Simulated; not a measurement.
# PdS2: how the settings move a single-point run, part 2 of 2

Question: which choices in the input matter for PdS2? The cell is built on a prototype (CdI2 type) and needn't be the phase found in nature.

Reference level DFT, PBE, plane waves, PAW. The steps go on from the part before.

## Step 7: Variant: xc r2scan

Contents of input.yaml:

```yaml
crystal:
  lattice:
    - [3.5597704388, 0.0, 0.0]
    - [-1.7798852194, 3.0828516317, 0.0]
    - [0.0, 0.0, 4.766570252]
  atoms:
    - { symbol: Pd, position: [0.0, 0.0, 0.0] }
    - { symbol: S, position: [0.3333333333, 0.6666666667, 0.2582536229] }
    - { symbol: S, position: [0.6666666667, 0.3333333333, 0.7417463771] }
kpoints:
  mp_grid: { grid: [6, 6, 4] }
hamiltonian:
  xc: r2scan
scf:
  occupations: { method: fermi_dirac, width: 0.02 }
  n_extra_bands: 4
output:
  forces: true
  stress: true
  eigenvalues: true
```

Launch:

```console
> dft run input.yaml --threads 4 --pin off --max-ram 3686MiB --backend cpu --events-out ev --progress --plain --runs-dir out
```

Output:

```text
Warning: RAYON_NUM_THREADS=4 ignored (pool sized by the plan → 4); use --threads N
scf.n_extra_bands = 4 over 15 filled bands (N_el = 30.0): the run solves 19 bands
Engine: dft, x86_64-unknown-linux-gnu
Pseudopotentials: kind: paw
Pseudopotential: Pd, paw, valence charge 18, recommended cutoff 500 eV (meta_gga), Pd.paw
Pseudopotential: S, paw, valence charge 6, recommended cutoff 500 eV (meta_gga), S.paw
Functional definition: r2SCAN
  parameter k0 = 0.174
  parameter k1 = 0.065
  parameter a1 = 4.9479
  exchange = r2scan_x(k0 = k0, k1 = k1, a1 = a1)
  correlation = r2scan_c
Crystal: 3 atoms, lattice volume = 52.310 Å³
Basis set: ecut = 500 eV, 1349 PW (Γ), exchange–correlation on 108×108×144 points (64 copies of the dense FFT grid, shifted against one another)
Bands: 19, of which v1, the nominal top of the filled ones, is band 15 counted from 1 (14 counted from 0)
Symmetry: 12 space group operations
Space group: P-3m1 (ITA 164), of the structure as read, at distance tolerance 3.7e-5 Å
k-points: 24 of 144
Non-local potential: Pd, projectors of the file, l = 0: 2, l = 1: 2, l = 2: 2, l = 3: 1
Non-local potential: S, projectors of the file, l = 0: 2, l = 1: 2, l = 2: 2
PAW form: soft (Blöchl's): semilocal exchange-correlation on the pseudo side does not see the compensation charge
PAW frozen core: Pd, regenerated for the run's functional (the file was generated under x = pbe(κ = 0.804, μ = 0.2195149727645171), c = pbe(β = 0.06672455060314922))
PAW frozen core: S, regenerated for the run's functional (the file was generated under x = pbe(κ = 0.804, μ = 0.2195149727645171), c = pbe(β = 0.06672455060314922))
PAW one-centre angular grid: Pd, 590 points (default); XC on 160 Gauss nodes
PAW one-centre angular grid: S, 302 points (default); XC on 160 Gauss nodes
Initial density: superposition of atomic densities (neutral atoms: chi_scale 0, normalization atom), corrected by the library's trained network
Initial wavefunctions: pseudopotential atomic-orbital guess
Functional: x = r2scan, c = r2scan; τ floored in thin density (d = 2e-4 eV/Å³)
SCF iter   1: F=—  HF=-8798.018584 eV  |F-HF|=—  |Δ(HF+E_count)|=         —  Δρ=8.67e-3  dr2=1.39e-2  dr2_τ=5.03e-2  ethr=1.77e-3  ⟨swp⟩=6.0  Hψ=2381  notcnv=0
preconditioner: auto → Kerker (q_TF=auto, 2.487 Å⁻¹)  [metal: Δε(μ)=0.076 eV  Ē_g=9.922 eV  σ=0.020 eV  W_gap=0.49  n_scr=20 (ndim 8)  ℏωp=24.1 eV  f_vac=0.006  D(μ)=1.21/eV (n_scr^D=8)]
SCF iter   2: F=—  HF=-8798.054460 eV  |F-HF|=—  |Δ(HF+E_count)|=   3.59e-2  Δρ=5.26e-3  dr2=5.53e-3  dr2_τ=3.57e-4  ethr=4.62e-5  ⟨swp⟩=2.2  Hψ=1014  notcnv=0
preconditioner: auto → Resta (q_TF=auto, 2.487 Å⁻¹)  ε∞=6.9  [insulator: Δε(μ)=0.065 eV  Ē_g=9.926 eV  σ=0.020 eV  W_gap=0.51  n_scr=20 (ndim 8)  ℏωp=24.1 eV  f_vac=0.005  D(μ)=1.49/eV (n_scr^D=8)  ε∞_Penn≈6.9]
SCF iter   3: F=—  HF=-8798.055723 eV  |F-HF|=—  |Δ(HF+E_count)|=   1.26e-3  Δρ=3.14e-3  dr2=5.95e-3  dr2_τ=4.75e-4  ethr=1.84e-5  ⟨swp⟩=2.0  Hψ=889  notcnv=0
SCF iter   4: F=—  HF=-8798.054827 eV  |F-HF|=—  |Δ(HF+E_count)|=   8.96e-4  Δρ=5.48e-4  dr2=1.50e-4  dr2_τ=1.07e-5  ethr=1.84e-5  ⟨swp⟩=2.4  Hψ=698  notcnv=0
SCF iter   5: F=—  HF=-8798.054823 eV  |F-HF|=—  |Δ(HF+E_count)|=   4.10e-6  Δρ=2.18e-4  dr2=3.78e-5  dr2_τ=1.73e-6  ethr=5.00e-7  ⟨swp⟩=2.0  Hψ=750  notcnv=0
SCF iter   6: F=—  HF=-8798.054822 eV  |F-HF|=—  |Δ(HF+E_count)|=   1.01e-6  Δρ=7.83e-5  dr2=5.26e-6  dr2_τ=1.28e-7  ethr=1.26e-7  ⟨swp⟩=1.2  Hψ=482  notcnv=0
SCF iter   7: F=—  HF=-8798.054822 eV  |F-HF|=—  |Δ(HF+E_count)|=   2.99e-7  Δρ=1.82e-5  dr2=3.19e-7  dr2_τ=4.75e-9  ethr=1.75e-8  ⟨swp⟩=2.8  Hψ=707  notcnv=0
SCF iter   8: F=-8798.054822 eV  HF=-8798.054822 eV  |F-HF|=2.74e-9  |Δ(HF+E_count)|=   4.58e-8  Δρ=3.84e-6  dr2=7.76e-9  dr2_τ=2.16e-10  ethr=3.33e-10  ⟨swp⟩=5.0  Hψ=1723  notcnv=0
SCF 1 converged in 8 iterations: F = -8798.054822 eV  dr2 = 7.76e-9
SCF converged after 8 iterations
Free energy (F): -8798.054822 eV
Harris-Foulkes:  -8798.054822 eV  (|F-HF|=2.74e-9)
Internal energy: -8798.052995 eV  (E = F + TS)
E sigma→0 (E₀):  -8798.053908 eV
Entropy (-TS):   -0.001827 eV (-0.609 meV/atom)
Fermi energy:    10.668278 eV
--- Per-component energies (eV) ---
  E_band       = -304.850237
  E_kinetic    = 723.918311
  E_local      = -3174.080810  (includes V_loc(G=0)·N_el)
  E_nonlocal   = 272.663843
  E_hartree    = 1310.838161
  E_xc         = -342.837054
  E_vxc        = -420.459627  (∫ρ·V_xc dr)
  E_paw        = -4988.903461  (= ΣΔE_a)
  E_vpaw       = -354.509398  (= ΣTr[D̂ρ^β])
  E_aug_tail   = 0.000112  (compensation charges beyond the density's cutoff)
  E_vtau       = 25.936306  (kinetic-family band-sum trace: ∫τ·v_τ [+ j·A + Jᵃ·Aᵃ] dr)
  E_ewald      = -2598.980479
  E_core_change = -0.671620  (= ΣΔE_core)
  E_smearing   = -0.001827  (= −TS)
  E_closure    = -0.000000  (closes the sum)
  Σ components = -8798.054822   (vs F -8798.054822, Δ=0.00e0)
--- Forces (eV/Å), atoms counted from 1 ---
  atom   1  Pd     0.00000000     0.00000000     0.00000000
  atom   2  S      0.00000000     0.00000000     0.00351845
  atom   3  S      0.00000000    -0.00000000    -0.00351845
  max |Σ_I F_I| component: 6.94e-18 eV/Å
--- Stress (GPa, compression-positive) ---
        1.269379      -0.000000       0.000000
       -0.000000       1.269379       0.000000
       -0.000000       0.000000       1.493112
  P = ⅓ Tr σ = 1.3440 GPa (13.440 kbar)
--- Band table (eV; the first three rows and the last of 24) ---
  k-point 0: bands = ["-77.7183", "-42.5968", "-42.5968", "-42.5067", "-5.0205", "-1.9648", "3.6080", "4.2706", "4.2706", "6.6041", "6.6041", "8.2480", "9.6580", "9.6580", "11.1622", "11.7615", "11.7615", "15.5274", "17.5693"]
  k-point 1: bands = ["-77.7183", "-42.5968", "-42.5968", "-42.5068", "-4.7312", "-2.6048", "4.3022", "4.3022", "4.4322", "6.5851", "6.5851", "8.1370", "9.3650", "9.3650", "10.3370", "12.2151", "12.2151", "16.1275", "18.3319"]
  k-point 2: bands = ["-77.7183", "-42.5968", "-42.5968", "-42.5068", "-4.1614", "-3.4647", "4.3345", "4.3345", "5.4344", "6.5681", "6.5681", "7.8025", "9.1281", "9.1281", "9.5890", "12.6396", "12.6396", "17.1127", "18.6894"]
  k-point 23: bands = ["-77.7173", "-42.6102", "-42.6102", "-42.5039", "-2.8954", "-2.8954", "4.2682", "4.2682", "5.5590", "6.2149", "6.2149", "6.5114", "6.9380", "8.0163", "8.0163", "12.5394", "12.5394", "19.3167", "19.3830"]
```

Run time: 3.6 s. Hardware: 4 threads of an x86-64 CPU, shared host; peak memory 0.47 GiB.

After a change of functional the difference of the totals has no physical meaning; the pressure goes from 3.0 to 1.3 GPa and the largest force goes from 0.13 to 0.00 eV/Å. At this fixed cell a lower pressure means that this functional prefers a smaller volume than the reference.

## Step 8: All runs together

What follows sums up all 2 parts.

```tsv
run	ending	energy change	pressure (GPa)	gap (eV)	force (eV/Å)	cycles	time
reference	converged	0	3.0	0.00	0.13	6	2.9 s
1: preconditioner none	converged	0.0 meV/atom	3.0	0.00	0.13	6	2.4 s
2: dr2_threshold 0.0001	converged	0.0 meV/atom	3.0	0.00	0.13	6	1.5 s
3: occupations.method gaussian, occupations.width 0.001	converged	+0.2 meV/atom (σ→0)	3.0	0.00	0.13	6	1.8 s
4: xc r2scan	converged	not comparable	1.3	0.00	0.00	8	3.6 s
```

Times don't compare one to one where runs were asked for different outputs or read a saved state (see the inputs); cycles may leave out searches for a lower state.

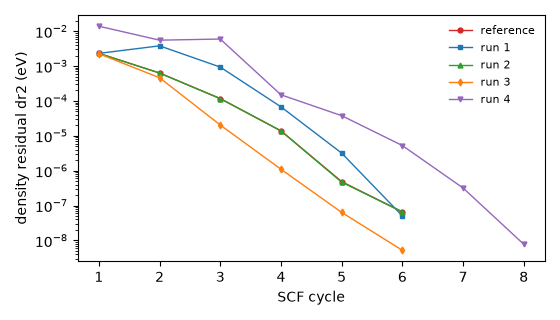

Residual by cycle in the longest SCF loop of each run; runs are numbered as in the table.

Of the variants the dearest is «xc r2scan» (3.6 s), the cheapest «dr2_threshold 0.0001» (1.5 s), on a shared host.
